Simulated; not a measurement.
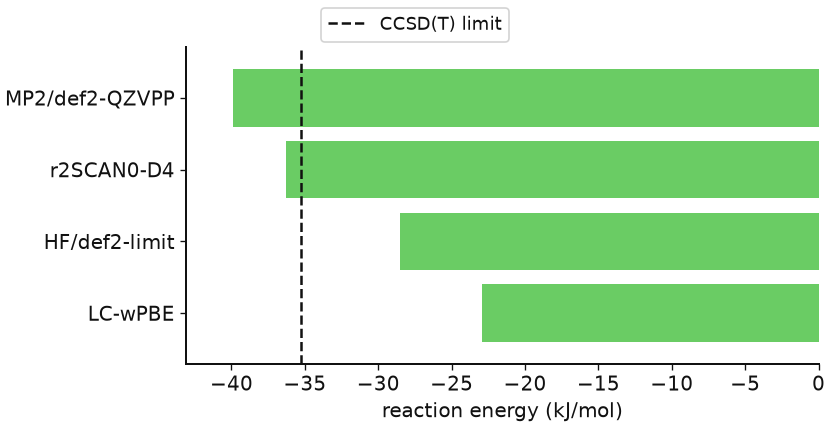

Electronic reaction energy of SnN₃H₆F ([NH2][Sn]([NH2])([NH2])[F]) + HCl (Cl) → SnN₃H₆Cl ([NH2][Sn]([NH2])([NH2])[Cl]) + HF (F) (SMILES in brackets) at several levels (functionals in def2-TZVPP unless a basis is named), isolated molecules at PBE0-D4 triple-zeta geometries, minima by their frequencies, no zero-point or thermal terms. The line is frozen-core CCSD(T) at the basis limit (MP2 extrapolated from triple and quadruple zeta, plus CCSD(T) less MP2 in a smaller set). No dispersion term is added to LC-wPBE. The distance of MP2/def2-QZVPP to the limit includes basis error. Core potentials past Kr.

What range do the values span, the line included?

From −39.9 kJ/mol (MP2/def2-QZVPP) to −23.0 kJ/mol (LC-wPBE).

Give the values.

```tsv
level	kJ/mol	less CCSD(T) limit
MP2/def2-QZVPP	−39.9	−4.6
r2SCAN0-D4	−36.3	−1.0
HF/def2-limit	−28.5	6.7
LC-wPBE	−23.0	12.3
CCSD(T) limit	−35.2	0.0
```

Known limits of this run: outer-core shells are correlated without core-valence functions, which makes the correlated values less sure; spin-orbit coupling is left out, and with Sn it can shift these values.
